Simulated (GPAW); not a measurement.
# Pb chain with one B atom in line: one junction, four ways to compute it

The conductance of a Pb chain with one B atom in line at zero bias, for electrons of each energy, on one geometry (GPAW), by PBE and DZP basis; PBE and SZP basis; PBE and SZ basis; LDA and DZP basis. SZ, SZP and DZP are atomic-orbital bases of growing size. The atoms stand where they were built, without relaxation. Spin–orbit coupling is left out, which changes the bands of Pb strongly. Both spins are treated alike.

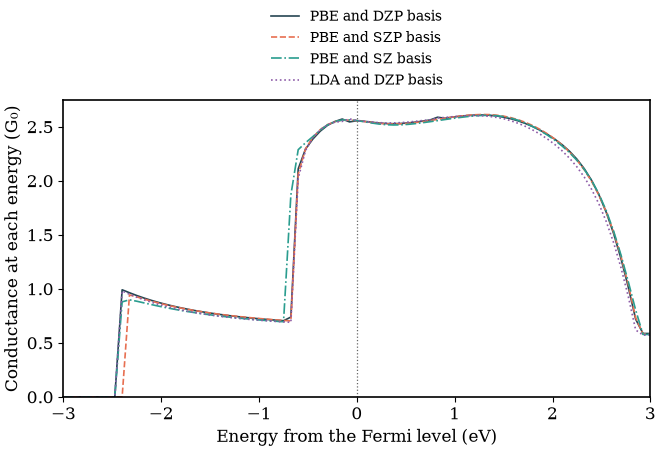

| run | conductance at the Fermi level (G₀ = 2e²/h) |
| --- | --- |
| PBE and DZP basis | 2.56 |
| PBE and SZP basis | 2.56 |
| PBE and SZ basis | 2.56 |
| LDA and DZP basis | 2.56 |

At the Fermi level the conductances lie within 1 % of each other. The largest difference from the first one anywhere in the window is 1.1 G₀.

Measured cost of this study's runs, whether or not they are used above (GPAW, transmission, BPb10, 11 atoms, k-mesh 1×1×3, transverse mesh 1×1), all on 1 thread of Arm Neoverse V1, shared host:

| level | basis | wall time |
| --- | --- | --- |
| PBE, LCAO | dzp | 40 s |
| PBE, LCAO | szp(dzp) | 34 s |
| PBE, LCAO | sz(dzp) | 27 s |
| LDA, LCAO | dzp | 38 s |
